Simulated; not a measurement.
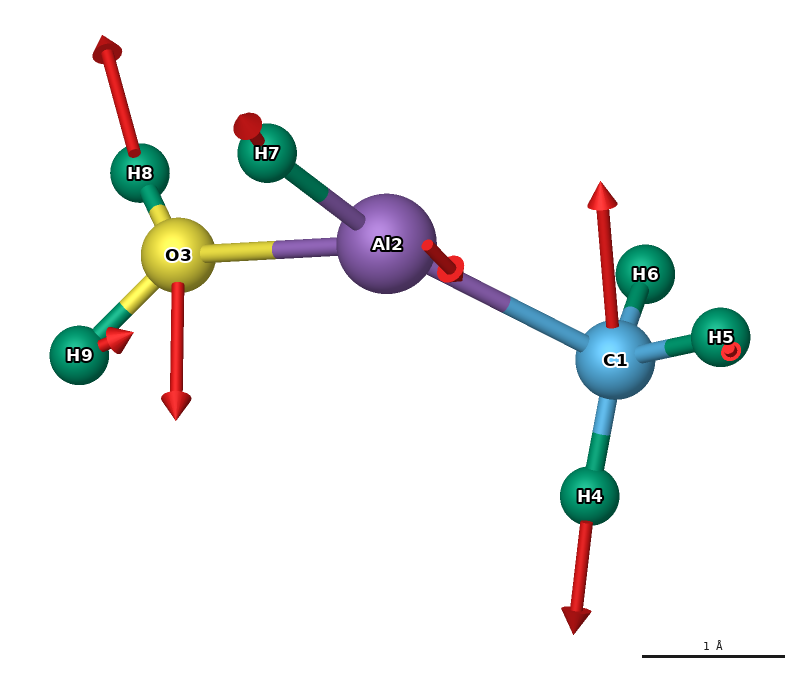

Arrows show the forces on the atoms, 0.2 Å of arrow for 1 eV/Å; forces under a tenth of the largest aren't drawn. The species has charge +1 and is a spin singlet. Level of theory: r2SCAN-D4/def2-TZVPP.

Q: Along which bond is the force strongest?

A: O3–H8, now 0.884 Å: the forces push its atoms apart, so a first step downhill lengthens it.

List the force components in the frame of the picture (x right, y up, z towards the viewer), in eV/Å.

| atom | Fx | Fy | Fz |
| --- | --- | --- | --- |
| C1 | −0.43 | 5.13 | 1.91 |
| Al2 | 1.23 | −1.27 | −2.09 |
| O3 | −0.08 | −4.80 | 2.70 |
| H4 | −0.47 | −3.99 | −0.90 |
| H5 | 0.22 | −0.30 | −0.64 |
| H6 | 0.19 | −0.38 | 0.32 |
| H7 | −0.67 | 0.94 | 1.80 |
| H8 | −1.15 | 4.18 | −3.74 |
| H9 | 1.15 | 0.49 | 0.63 |

The r2SCAN-D4/def2-TZVPP run behind this (9 atoms in its input) took 2.2 s on 4 threads (processor not recorded). The program was a development build.
